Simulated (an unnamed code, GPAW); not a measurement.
# 1T-PdTe2 monolayer: simulated STM images, part 2 of 3

What would a tunnelling microscope show on 1T-PdTe2 monolayer?

GPAW 26.7.0 and the unnamed code; unnamed-code plane waves; layer without images along its normal, relaxation of atoms and in-plane cell (the session's first sound run).

So far. Step 2 (Relaxation): The relaxation lowered the energy of the cell by 0.108 eV.

### Step 3. Plane waves, PBE

The work function is the vacuum plateau of the electrostatic potential less the Fermi level; a dipole layer lets the two faces have plateaus of their own.

This step: GPAW, PAW setups; slab in vacuum (GPAW 26.7.0).

The cell differs from the one that the last finished run ended in (c 28.882 → 18.762 Å).

The input, run.py:

```python
import json
import numpy as np
from ase import Atoms
from ase.dft.stm import STM
from gpaw import GPAW, PW

slab = Atoms(
    ['Te', 'Pd', 'Te'],
    positions=[
        [2.01347, 1.16248, 8.00000],
        [0.00000, 0.00000, 9.38101],
        [-0.00000, 2.32496, 10.76203]],
    cell=[[4.02694, 0.0, -0.0], [-2.01347, 3.48744, 0.0], [-0.0, -0.0, 18.762]],
    pbc=[True, True, False])

slab.calc = GPAW(mode=PW(400), xc='PBE', kpts={'size': (9, 9, 1), 'gamma': True},
                 occupations={'name': 'fermi-dirac', 'width': 0.05}, nbands='140%',
                 convergence={'density': 1e-05}, maxiter=200,
                 poissonsolver={'dipolelayer': 'xy'},
                 symmetry={'tolerance': 1e-3}, txt='slab.txt')
result = {}
energy = slab.get_potential_energy()
fermi = slab.calc.get_fermi_level()
v = slab.calc.get_electrostatic_potential().mean((0, 1)) - fermi
n = slab.calc.get_pseudo_density().mean((0, 1))
L = slab.cell[2, 2]
z = np.arange(len(v)) * L / len(v)
low, high = slab.positions[:, 2].min(), slab.positions[:, 2].max()
below, above = np.interp([low - 5.8, high + 5.8], z, v)
slopes = [np.interp(x, z, np.gradient(v, z)) for x in (low - 5.8, high + 5.8)]
eps = np.array([[slab.calc.get_eigenvalues(k, s) for k in range(len(slab.calc.get_ibz_k_points()))]
                for s in range(slab.calc.get_number_of_spins())]) - fermi
top, bottom = eps[eps < 0].max(), eps[eps > 0].min()
dipole = slab.get_dipole_moment()[2]
print(f'energy {energy:.4f} eV, Fermi level {fermi:.4f} eV, dipole {dipole:.5f} e A')
print(f'potential 5.8 A off the faces, from the Fermi level: lower {below:.4f} eV, upper {above:.4f} eV')
print(f'slope of the potential there: lower {slopes[0]:.5f}, upper {slopes[1]:.5f} eV/A')
print(f'nearest levels on the mesh: {top:.4f} and {bottom:.4f} eV')
print('magnetic moment', round(slab.get_magnetic_moment(), 3))
result.update(energy=energy, fermi=fermi, dipole=dipole, below=below, above=above, slopes=slopes, edges=[top, bottom],
              z=z.tolist(), v=v.tolist(), n=n.tolist(), positions=slab.positions.tolist(),
              forces=slab.get_forces(apply_constraint=False).tolist(), moments=slab.get_magnetic_moments().tolist())

# Images need the states of the whole zone, up to time reversal
slab.calc = slab.calc.fixed_density(symmetry={'point_group': False}, txt='states.txt',
                                    convergence={'bands': 'CBM+1.8'})
stm = STM(slab)
result['stm'] = []
for bias in [-2.0, -1.0, 1.5]:
    height = high + 4.0
    current = stm.get_averaged_current(bias, height)
    x, y, h = stm.scan(bias, current)
    i, f = divmod(height / L * stm.ldos.shape[2], 1)
    I = abs((1 - f) * stm.ldos[:, :, int(i)] + f * stm.ldos[:, :, int(i) + 1])
    print(f'bias {bias} V: mean current at 4.0 A {current:.4e}, corrugation {np.ptp(h):.4f} A')
    result['stm'].append(dict(bias=bias, current=current, h=(h - high).tolist(), I=I.tolist()))
json.dump(result, open('result.json', 'w'))
```

Run with:

```sh
> OMP_NUM_THREADS=1 OPENBLAS_NUM_THREADS=1 python run.py
```

What it wrote:

```text
energy -10.9694 eV, Fermi level -1.0811 eV, dipole -0.00026 e A
potential 5.8 A off the faces, from the Fermi level: lower 4.5452 eV, upper 4.5411 eV
slope of the potential there: lower 0.00003, upper -0.00003 eV/A
nearest levels on the mesh: -0.0909 and 0.1548 eV
magnetic moment 0.0
bias -2.0 V: mean current at 4.0 A 1.9633e-05, corrugation 0.3224 A
bias -1.0 V: mean current at 4.0 A 1.4315e-05, corrugation 0.2614 A
bias 1.5 V: mean current at 4.0 A 3.0331e-05, corrugation 0.3289 A
```

Numbers from this step:

| Item | Value |
| --- | --- |
| dipole along the normal | -2.61e-4 e·Å |
| levels nearest the Fermi level on the mesh | -0.09089, 0.1548 eV from the Fermi level |
| upper work function | 4.541 eV |
| lower work function | 4.545 eV |
| corrugation -2 | 0.3224 Å |
| corrugation -1 | 0.2614 Å |
| corrugation 1.5 | 0.3289 Å |

The electrostatic potential energy of an electron (without an applied field's), less the Fermi level, planar mean by z:

```csv
z (Å),"electrostatic potential energy of an electron (without an applied field's), less the Fermi level, planar mean (eV)"
0,4.54
1,4.55
2,4.55
3,4.55
4,4.54
5,4.53
6,4.32
7,1.34
8,-15.4
9,-7.87
10,-6.48
11,-12.5
12,2.84
13,4.42
14,4.53
15,4.54
16,4.54
17,4.54
18,4.54
```

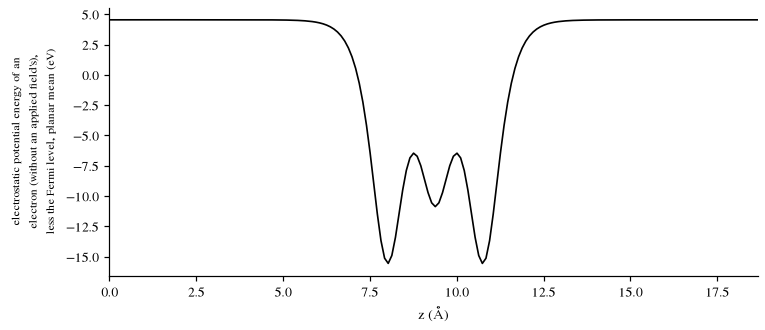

Electrostatic potential energy of an electron (without an applied field's), less the Fermi level, planar mean, plotted against z.

The pseudo valence density, planar mean oscillates, so the rows of the table below give means over windows of 1 Å about each position, cut where the curve ends. Its maxima inside the range that stand out by 2 % of the span (Å: e/Å³): 7.5: 0.234, 9.4: 1.38, 11.3: 0.234. Its minima: 7.9: 0.103, 10.8: 0.103.

Pseudo valence density, planar mean against z; means over each step:

```csv
z (Å),"pseudo valence density, planar mean (e/Å³)"
4,6.5e-5
5,8.5e-4
6,0.0122
7,0.125
8,0.197
9,0.810
10,0.582
11,0.178
12,0.0815
13,0.00629
14,4.5e-4
15,3.5e-5
```

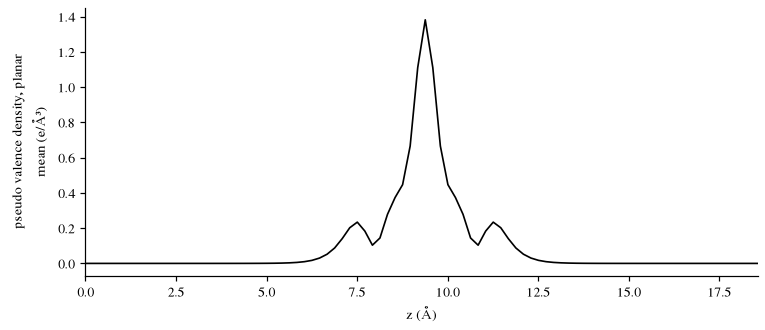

Pseudo valence density, planar mean against z.

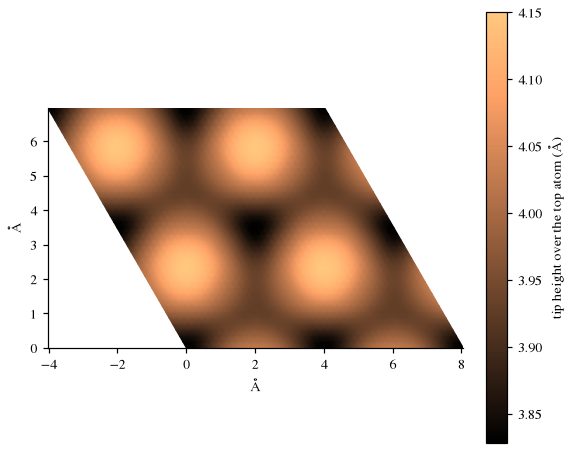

Tip height over the top atom over a1 and a2. Sample bias -2 V, constant current at the mean current 4.0 Å over the top atom. The cell is repeated, with its origin at the lower left corner.

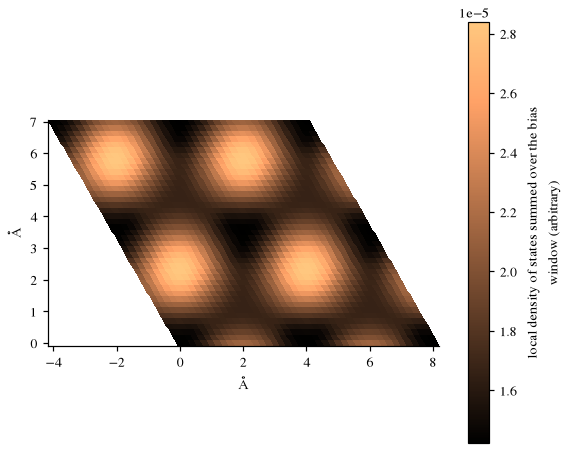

Local density of states summed over the bias window over a1 and a2. Sample bias -2 V, constant height 4.0 Å over the top atom. The cell is repeated, with its origin at the lower left corner.

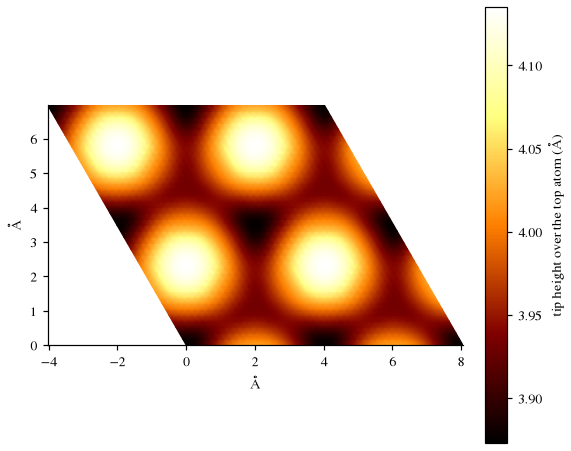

Tip height over the top atom over a1 and a2. Sample bias -1 V, constant current at the mean current 4.0 Å over the top atom. The cell is repeated, with its origin at the lower left corner.

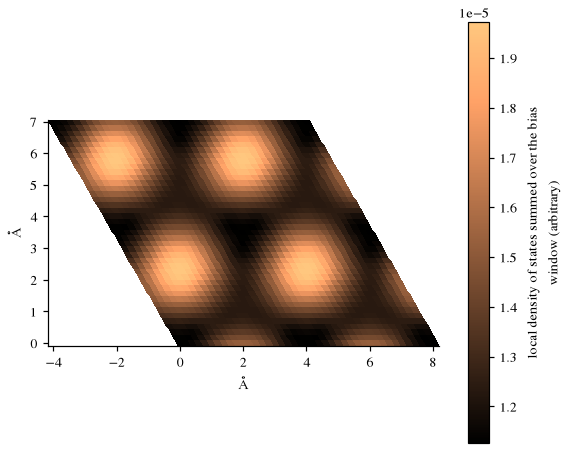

Local density of states summed over the bias window over a1 and a2. Sample bias -1 V, constant height 4.0 Å over the top atom. The cell is repeated, with its origin at the lower left corner.

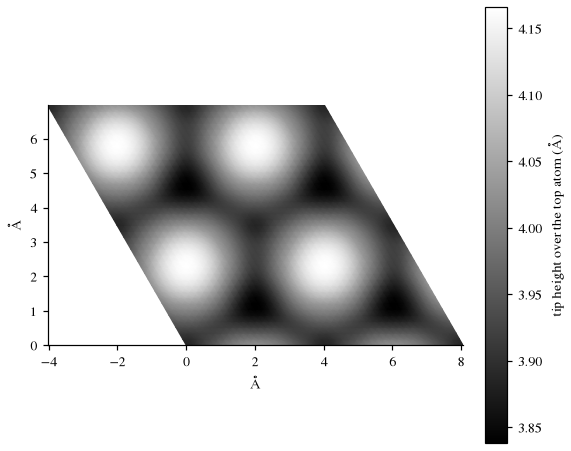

Tip height over the top atom over a1 and a2. Sample bias 1.5 V, constant current at the mean current 4.0 Å over the top atom. The cell is repeated, with its origin at the lower left corner.

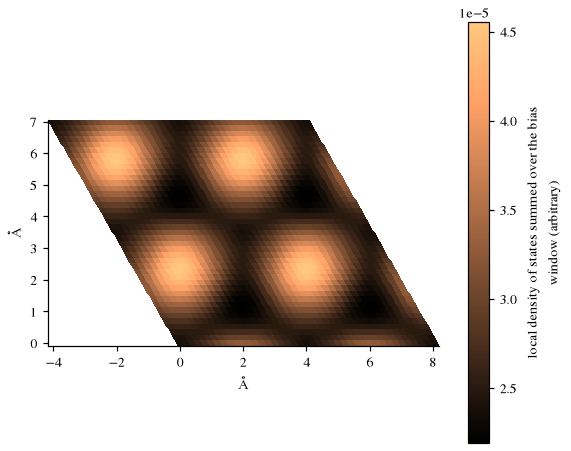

Local density of states summed over the bias window over a1 and a2. Sample bias 1.5 V, constant height 4.0 Å over the top atom. The cell is repeated, with its origin at the lower left corner.

The potential is flat to 3.1e-5 eV/Å where it is read, so the vacuum is wide enough. The geometry is the other program's minimum; here the largest force on a free atom is 0.049 eV/Å.

[end of part 2 of 3]

[Logs are printed without paths, hosts, clocks, repeated set-up lines and the standing remarks that a program may print on its own settings, such as how far it seeks lower states.]

[Hosts, paths, dates, database ids (printed as entryN), source tags and the programs' standing remarks are cut or masked in the printed files.]
